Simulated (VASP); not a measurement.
# From one sheet to two: 1T-ZrSe2 monolayer, part 6 of 6

What are the lattice, gap and band positions of 1T-ZrSe2 monolayer, and what does a second sheet change?

VASP 6.6.1, plane waves and PAW; the level of theory is named at each step.

So far. Step 12 (A rigid stacking): Energy at zero smearing: -27.79993 eV. Step 13 (Relaxing the bilayer): The run ended after 16 ionic steps, 0.004 eV below its first step, once the forces on the free atoms met EDIFFG = -0.004.

### 14. Levels and bands of the bilayer

Level of this step: optB86b-vdW; plane waves and PAW (Zr_sv, Se) (VASP).

The same static run as for one sheet shows what the neighbour does to the levels.

The input, INCAR:

```
SYSTEM = ZrSe2
PREC = Normal
ENCUT = 350
EDIFF = 1E-06
NELM = 120
ISMEAR = 0
SIGMA = 0.03
LREAL = .FALSE.
ALGO = Fast
GGA = MK
AGGAC = 0
LUSE_VDW = .TRUE.
PARAM1 = 0.1234
PARAM2 = 1
LASPH = .TRUE.
NBANDS = 30
LORBIT = 11
LWAVE = .FALSE.
LCHARG = .FALSE.
KPAR = 4
IDIPOL = 3
LDIPOL = .TRUE.
DIPOL = 0.5 0.5 0.5
LVHAR = .TRUE.
LVACPOTAV = .TRUE.
NEDOS = 1500
```

The input, POSCAR:

```
ZrSe2
1.0
    3.7613390248      0.0000000000      0.0000000000
   -1.8806695124      3.2574151477      0.0000000000
    0.0000000000      0.0000000000     26.4711672464
Zr Se
2 4
Direct
    0.0000000000      0.0000000000      0.3836183717
    0.0000000000      0.0000000000      0.6163816283
    0.3333333300      0.6666666700      0.3233936180
    0.6666666700      0.3333333300      0.4439177666
    0.3333333300      0.6666666700      0.5560822334
    0.6666666700      0.3333333300      0.6766063820
```

The input, KPOINTS:

```
Automatic mesh
0
Gamma
9 9 1
0 0 0
```

The input, KPOINTS_OPT:

```
Line mode
14
Line-mode
Reciprocal
  0.00000000   0.00000000   0.00000000 GAMMA
  0.50000000   0.00000000   0.00000000 M

  0.50000000   0.00000000   0.00000000 M
  0.33333333   0.33333333   0.00000000 K

  0.33333333   0.33333333   0.00000000 K
  0.00000000   0.00000000   0.00000000 GAMMA
```

Potentials, in the order of the species: Zr_sv and Se (PBE family, release 64).

Started as:

```sh
mpirun -np 4 vasp_std
```

What it wrote:

```text
[... set-up lines as in an earlier step ...]
 entering main loop
       N       E                     dE             d eps       ncg     rms          rms(c)
DAV:   1     0.333987732350E+03    0.33399E+03   -0.18154E+04   896   0.972E+02
DAV:   2     0.505293099846E+01   -0.32893E+03   -0.32136E+03   984   0.264E+02
DAV:   3    -0.289458502016E+02   -0.33999E+02   -0.33656E+02  1066   0.729E+01
DAV:   4    -0.310762125103E+02   -0.21304E+01   -0.21243E+01  1170   0.165E+01
DAV:   5    -0.311172008108E+02   -0.40988E-01   -0.40976E-01  1006   0.203E+00    0.184E+01
RMM:   6    -0.277565853287E+02    0.33606E+01   -0.11077E+01   878   0.125E+01    0.775E+00
RMM:   7    -0.278801827246E+02   -0.12360E+00   -0.42691E+00  1050   0.676E+00    0.255E+00
RMM:   8    -0.278691903593E+02    0.10992E-01   -0.10873E+00   943   0.456E+00    0.165E+00
RMM:   9    -0.278174994831E+02    0.51691E-01   -0.44947E-01  1058   0.295E+00    0.770E-01
RMM:  10    -0.278200569188E+02   -0.25574E-02   -0.10982E-01  1189   0.130E+00    0.394E-01
RMM:  11    -0.278216079385E+02   -0.15510E-02   -0.38817E-02  1220   0.680E-01    0.308E-01
RMM:  12    -0.278218428578E+02   -0.23492E-03   -0.21927E-02  1142   0.673E-01    0.262E-01
RMM:  13    -0.278216741036E+02    0.16875E-03   -0.91750E-03  1121   0.408E-01    0.655E-02
RMM:  14    -0.278221085829E+02   -0.43448E-03   -0.49274E-03  1261   0.206E-01    0.845E-02
RMM:  15    -0.278223101818E+02   -0.20160E-03   -0.17857E-03  1230   0.125E-01    0.120E-01
RMM:  16    -0.278222035613E+02    0.10662E-03   -0.78472E-04  1240   0.945E-02    0.113E-01
RMM:  17    -0.278220503227E+02    0.15324E-03   -0.13063E-03  1236   0.171E-01    0.130E-01
RMM:  18    -0.278221846155E+02   -0.13429E-03   -0.36584E-04  1239   0.817E-02    0.138E-01
RMM:  19    -0.278222153584E+02   -0.30743E-04   -0.55989E-05  1185   0.362E-02    0.138E-01
RMM:  20    -0.278222033423E+02    0.12016E-04   -0.12965E-04  1208   0.418E-02    0.116E-01
RMM:  21    -0.278221778597E+02    0.25483E-04   -0.80573E-05  1173   0.281E-02    0.941E-02
RMM:  22    -0.278221787502E+02   -0.89047E-06   -0.17458E-05  1028   0.143E-02    0.912E-02
RMM:  23    -0.278221711826E+02    0.75676E-05   -0.16691E-05  1037   0.150E-02    0.811E-02
RMM:  24    -0.278221685238E+02    0.26588E-05   -0.52329E-05  1220   0.310E-02    0.501E-02
RMM:  25    -0.278221789846E+02   -0.10461E-04   -0.85527E-05  1289   0.393E-02    0.190E-02
RMM:  26    -0.278221846992E+02   -0.57146E-05   -0.15271E-05   928   0.153E-02    0.147E-02
RMM:  27    -0.278221895725E+02   -0.48733E-05   -0.67310E-06   807   0.125E-02    0.104E-02
RMM:  28    -0.278221909591E+02   -0.13865E-05   -0.20558E-06   673   0.791E-03    0.109E-02
WARNING in EDDRMM: call to ZHEGV failed, returncode =   8  4      9
RMM:  29    -0.278221906753E+02    0.28377E-06   -0.40030E-06   785   0.715E-03
 [... a notice as in an earlier step ...]

   1 F= -.27822191E+02 E0= -.27822191E+02  d E =-.130632E-15
 Start KPOINTS_OPT (optional k-point list driver)
k-point batch [1-12\42]
       N       E                     dE             ncg
DAV:   1    -0.426033378321E+04   -0.95518E+04      888
DAV:   2    -0.825134140271E+04   -0.39910E+04      946
DAV:   3    -0.867696114064E+04   -0.42562E+03     1064
DAV:   4    -0.871127626302E+04   -0.34315E+02     1176
DAV:   5    -0.871211506711E+04   -0.83880E+00      994
DAV:   6    -0.871213454058E+04   -0.19473E-01     1032
DAV:   7    -0.871213517738E+04   -0.63680E-03     1074
DAV:   8    -0.871213522169E+04   -0.44304E-04      920
DAV:   9    -0.871213522305E+04   -0.13644E-05      586
DAV:  10    -0.871213522320E+04   -0.14659E-06      546
[...]
k-point batch [37-42\42]
       N       E                     dE             ncg
DAV:   1     0.363269244599E+04   -0.29059E+04      440
DAV:   2     0.164175669666E+04   -0.19909E+04      442
DAV:   3     0.141517630560E+04   -0.22658E+03      560
DAV:   4     0.139546047475E+04   -0.19716E+02      564
DAV:   5     0.139482279735E+04   -0.63768E+00      500
DAV:   6     0.139480600467E+04   -0.16793E-01      530
DAV:   7     0.139480557935E+04   -0.42532E-03      556
DAV:   8     0.139480555933E+04   -0.20017E-04      490
DAV:   9     0.139480555820E+04   -0.11293E-05      332
DAV:  10     0.139480555812E+04   -0.82988E-07      282
```

It took 4.3 min on 4 MPI ranks of Intel Xeon Platinum 8259CL at 2.50GHz (Skylake/Cascade Lake), shared host; peak memory 1.8 GiB.

OUTCAR, selected parts (step 14):

```text
   NELECT =      48.0000    total number of electrons

 E-fermi :  -0.8038

 k-point     1 :       0.0000    0.0000    0.0000
  band No.  band energies     occupation
    ...
     20      -1.6083      2.00000
     21      -1.0717      2.00000
     22      -1.0717      2.00000
     23      -0.9653      2.00000
     24      -0.9653      2.00000
     25       0.0833      0.00000
     26       0.0833      0.00000
     27       0.0989      0.00000
     28       0.0989      0.00000
     29       0.5382      0.00000
    ...

Total vdW correction in eV:      7.7763477

  Total       -0.0579708     -0.0579708     -0.2261287      0.0000000      0.0000000     -0.0000000
  in kB       -0.2863723     -0.2863723     -1.1170628      0.0000000      0.0000000     -0.0000000
  external PRESSURE =      -0.5632691 kB  Pullay stress =       0.0000000 kB

 POSITION                                       TOTAL-FORCE (eV/Angst)
 -----------------------------------------------------------------------------------
      0.00000      0.00000     10.15483         0.000000      0.000000      0.002444
      0.00000      0.00000     16.31634         0.000000      0.000000     -0.002444
     -0.00000      2.17161      8.56061         0.000000      0.000000     -0.001038
      1.88067      1.08581     11.75102         0.000000     -0.000000     -0.001146
     -0.00000      2.17161     14.72015        -0.000000      0.000000      0.001146
      1.88067      1.08581     17.91056         0.000000     -0.000000      0.001038
 -----------------------------------------------------------------------------------
    total drift:                                0.000000      0.000000      0.000000

  FREE ENERGIE OF THE ION-ELECTRON SYSTEM (eV)
  ---------------------------------------------------
  free  energy   TOTEN  =       -27.8221906753 eV

  energy  without entropy=      -27.8221906753  energy(sigma->0) =      -27.82219068

Total vdW correction in eV:      7.7764188

 vacuum level on the upper side and lower side of the slab         4.702         4.702

[... 8 parts as in an earlier step ...]

[... 10 further parts left out ...]
```

This step gave:

* electronic cycles: 29
* Fermi energy: -0.8038 eV
* least gap on mesh and path: 0.3062 eV
* least direct gap on mesh and path: 1.049 eV
* vacuum levels: 4.702, 4.702 eV
* ionisation potentials of the upper and lower face: 5.667, 5.667 eV
* electron affinities of the upper and lower face: 5.361, 5.361 eV

Electronic bands along the path, in eV, zero at the valence-band top; v1 is the highest filled band, c1 the lowest empty one:

| point | v4 | v3 | v2 | v1 | c1 | c2 | c3 | c4 |
| --- | --- | --- | --- | --- | --- | --- | --- | --- |
| Γ | -0.11 | -0.11 | 0.00 | 0.00 | 1.05 | 1.05 | 1.06 | 1.06 |
| M | -1.90 | -1.27 | -1.20 | -1.00 | 0.31 | 0.42 | 2.58 | 2.58 |
| K | -2.26 | -2.12 | -2.12 | -1.91 | 1.84 | 1.86 | 2.22 | 2.22 |
| Γ | -0.11 | -0.11 | 0.00 | 0.00 | 1.05 | 1.05 | 1.06 | 1.06 |

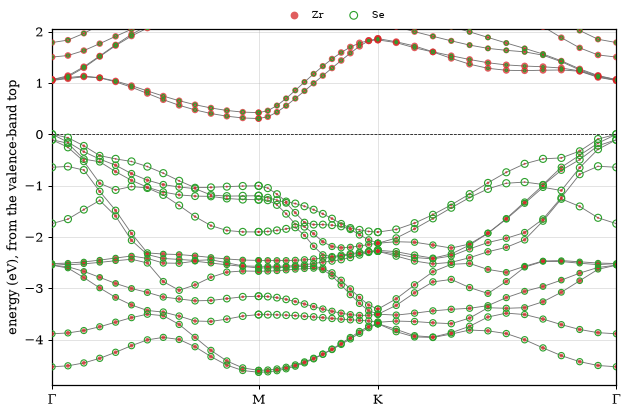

Electronic bands along the path; dots are coloured as in the legend, and their area grows with the weight.

The planar average of the electrostatic potential oscillates, so the rows of the table below give means over windows of 2 Å about each position, cut where the curve ends. Its maxima inside the range that stand out by 2 % of the span (Å: eV): 9.2: -5.81, 11.0: -5.79, 13.2: 4.51, 15.4: -5.79, 17.2: -5.81. Its minima: 8.8: -7.33, 10.2: -13.4, 11.4: -7.34, 15.0: -7.34, 16.3: -13.4, 17.6: -7.33.

Zero at the Fermi level. Planar average of the electrostatic potential against height; means over each step:

| height (Å) | planar average of the electrostatic potential (eV) |
| --- | --- |
| 0 | 5.51 |
| 2 | 5.51 |
| 4 | 5.51 |
| 6 | 5.43 |
| 8 | -1.59 |
| 10 | -9.45 |
| 12 | -3.36 |
| 14 | -0.790 |
| 16 | -9.51 |
| 18 | -4.15 |
| 20 | 5.23 |
| 22 | 5.51 |
| 24 | 5.51 |
| 26 | 5.51 |

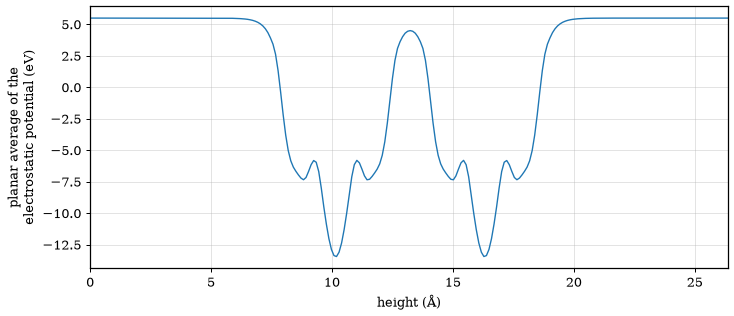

Planar average of the electrostatic potential, plotted against height.

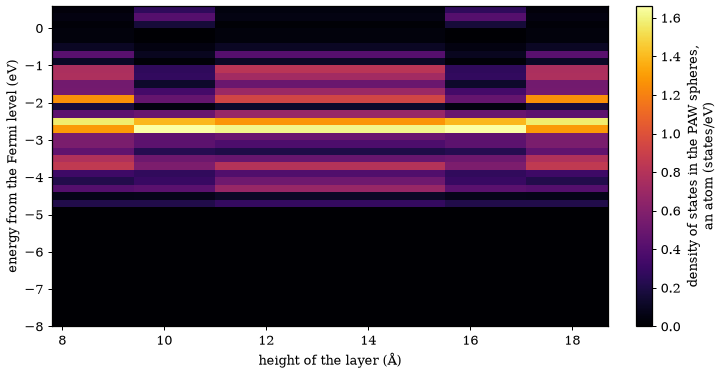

Density of states in the PAW spheres, an atom over height of the layer and energy from the Fermi level.

The map of layer states is cut here 0.5 eV above the Fermi level, so it leaves out the states above that.

The vacuum level lies 5.67 eV above the highest filled level at the upper face; both faces agree, as the slab has next to no dipole.

The program found no field-free point at its default tolerance, but its printed level agrees with the flat part of the planar average.

### 15. Putting the energies together

This step: monolayer and bilayer, optB86b-vdW; plane waves and PAW + nonlocal (VASP 6.6.1).

No new run; the numbers come from the runs before.

Numbers from this step:

```
polarisability per area of the slab or monolayer : 0.4215 Å
gap with spin orbit                              : 0.2381 eV
binding energy                                   : -23.30 meV/Å²
interlayer gap                                   : 2.969 Å
bilayer gap                                      : 0.3062 eV
bilayer level below vacuum                       : 5.667 eV
lattice a                                        : 3.761 Å
lattice b                                        : 3.761 Å
thickness                                        : 3.186 Å
monolayer gap                                    : 0.3945 eV
ionisation potential at the upper face           : 5.680 eV
```

VASP counts both for electrons: a positive EFIELD is a field along -c, and a positive dipole, in electrons times A, points along -c. Field, by row:

| EFIELD (eV/Å) | dipole along z of the monolayer (e Å) | energy change of the monolayer (eV) |
| --- | --- | --- |
| -0.1 | -0.03586 | -0.001794 |
| 0 | 0 | 0 |
| 0.1 | 0.03586 | -0.001794 |

Rigid sheets, 3.1 Å apart. Stackings, by row:

| stacking | energy above the lowest (meV/Å²) |
| --- | --- |
| same orientation, shift 0.00 0.00 | 0 |
| turned by 180 degrees, shift 0.33 0.67 | 1.494 |
| same orientation, shift 0.67 0.33 | 2.894 |
| turned by 180 degrees, shift 0.00 0.00 | 13.06 |
| same orientation, shift 0.33 0.67 | 13.15 |

The polarisability is the slope of the dipole against the field, as a volume for each unit of area.

### 16. What came out

| Quantity | Value |
| --- | --- |
| lattice a | 3.76 Å |
| monolayer gap | 0.394 eV |
| gap with spin orbit | 0.238 eV |
| binding energy | -23.3 meV/Å² |
| interlayer gap | 2.97 Å |
| bilayer gap | 0.306 eV |
| polarisability per area of the slab or monolayer | 0.421 Å |

What this shows: The monolayer relaxes to a = 3.761 Å and has a gap of 0.39 eV (0.24 eV with spin-orbit coupling). The ionisation potential is 5.68 eV at both faces. Of 5 rigid stackings the lowest has the upper sheet in the same orientation and shifted by (0.00, 0.00) in cell vectors, and the highest lies 13.2 meV/Å² above it. Relaxed, the sheets lie 2.97 Å apart and bind by 23.3 meV/Å². The second sheet narrows the gap, to 0.31 eV. All runs are without spin polarisation. The bilayer keeps the monolayer's lattice, and only high-symmetry stackings were tried. Semilocal gaps are too small. Levels against the vacuum, binding and the bilayer's gap are without spin-orbit coupling.

[Lines on the potential files, build, host, timing and source positions are cut from VASP's logs without a mark.]

[Logs are printed without paths, hosts, clocks, repeated set-up lines and the standing remarks that a program may print on its own settings, such as how far it seeks lower states.]

[Hosts, paths, dates, database ids (printed as entryN), source tags and the programs' standing remarks are cut or masked in the printed files.]

[Runs that stopped without an error message from VASP are left out.]

[In band tables of VASP the shares of atoms and orbitals are scaled to a sum of 1 inside the atoms' spheres.]
